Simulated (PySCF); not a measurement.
# C$_{4}$H$_{10}$O$_{2}$Si: what the fields show

```yaml
atoms:
  - { symbol: C, position_ang: [-2.1418, 1.0495, 0.4304] }
  - { symbol: C, position_ang: [-1.5117, -0.2444, -0.0183] }
  - { symbol: O, position_ang: [-0.3197, -0.4450, 0.7142] }
  - { symbol: C, position_ang: [0.3219, -1.6220, 0.4816] }
  - { symbol: C, position_ang: [1.6401, -1.6421, 0.2546] }
  - { symbol: O, position_ang: [2.4346, -0.5597, 0.1747] }
  - { symbol: Si, position_ang: [2.0406, 1.0754, 0.2878] }
  - { symbol: H, position_ang: [-2.3595, 1.0193, 1.5080] }
  - { symbol: H, position_ang: [-1.4669, 1.8968, 0.2399] }
  - { symbol: H, position_ang: [-3.0816, 1.2266, -0.1125] }
  - { symbol: H, position_ang: [-1.2840, -0.2233, -1.1009] }
  - { symbol: H, position_ang: [-2.1968, -1.0969, 0.1555] }
  - { symbol: H, position_ang: [-0.2688, -2.5437, 0.5285] }
  - { symbol: H, position_ang: [2.1708, -2.5908, 0.1388] }
  - { symbol: H, position_ang: [1.0918, 1.5051, -0.7825] }
  - { symbol: H, position_ang: [1.5456, 1.4602, 1.6378] }
  - { symbol: H, position_ang: [3.3513, 1.7432, 0.0461] }
```

Geometry: PBE0-D3(BJ)/def2-SVP.

Theory: PBE0/pcSseg-1, SCF density, gas phase, non-relativistic (PySCF 2.14.0).

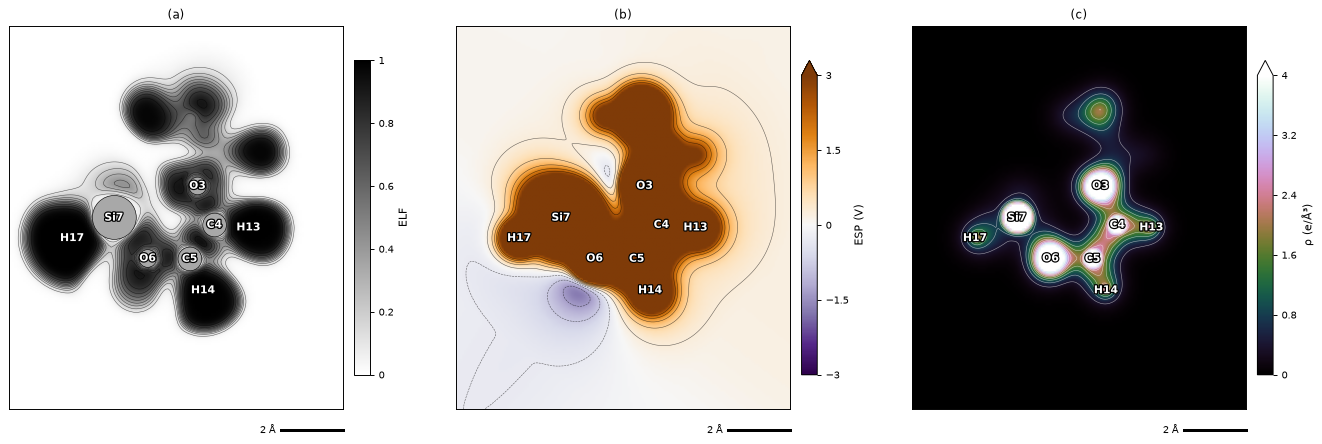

Figure 1. (a) ELF; (b) molecular electrostatic potential; (c) total electron density on the plane of atoms C5, O6 and Si7. Grey discs cover the atomic cores in the ELF map.

**What do the fields say about this system?**

- The plane passes through O, C, Si and H nuclei.
- C–C (1.34 Å): the density is about 2.3 e/Å³ at the midpoint; the ELF peaks at about 0.95 between the atoms: a multiple bond.
- C–O (1.35 Å): the density is about 2.3 e/Å³ at the midpoint, with its minimum of 2 e/Å³ about 0.5 Å from C; the ELF peaks at about 0.85 between the atoms: a shared but strongly polarised pair.
- Si–O (1.69 Å): the density is about 1 e/Å³ at the midpoint; the ELF peaks at about 0.85 between the atoms; a shared but strongly polarised pair.
- C–H (1.09 Å): ρ is about 2 e/Å³ halfway; the ELF climbs to about 1 towards the hydrogen, as it does in any bond to H; an ordinary covalent bond to hydrogen.
- Si–H (1.49 Å): ρ at the midpoint is about 0.8 e/Å³; the ELF climbs to about 1 towards the hydrogen.
- The ELF also peaks beside O6, away from the bonds: lone-pair regions.
- In this plane, outside the dense part of the molecule, the potential is most negative (−1.7 V) near O6.

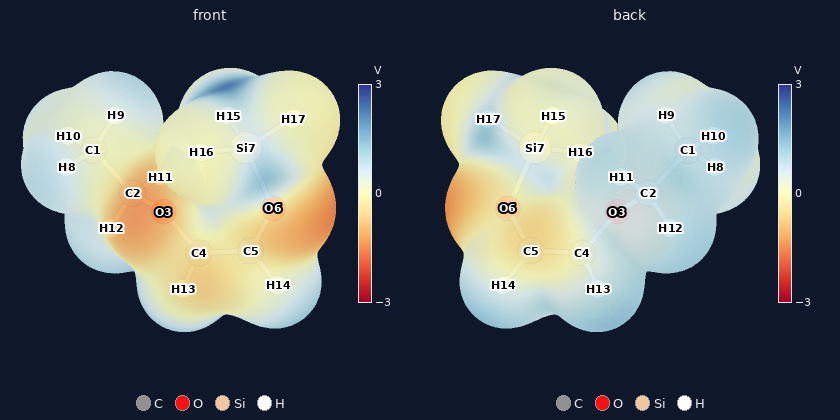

Figure 2. The electrostatic potential painted on the density surface at 0.004 e/bohr³, seen from the front and from behind; the colour scale runs from red (negative) to blue (positive).

**Describe the electrostatic potential map.**

The most negative region (about −1.4 V) lies over O6, the most positive (about +2.0 V) over Si7. O6 is a likely acceptor of a hydrogen bond.

**How polar is the molecule by this calculation?**

Its dipole moment is 2.30 D.

Timing: the PBE0/pcSseg-1 NMR shielding run behind this (17 atoms in its input) took 26 s on one thread of Arm Neoverse V2, with a peak memory of 1 GiB. The host was shared, so the time is rough.
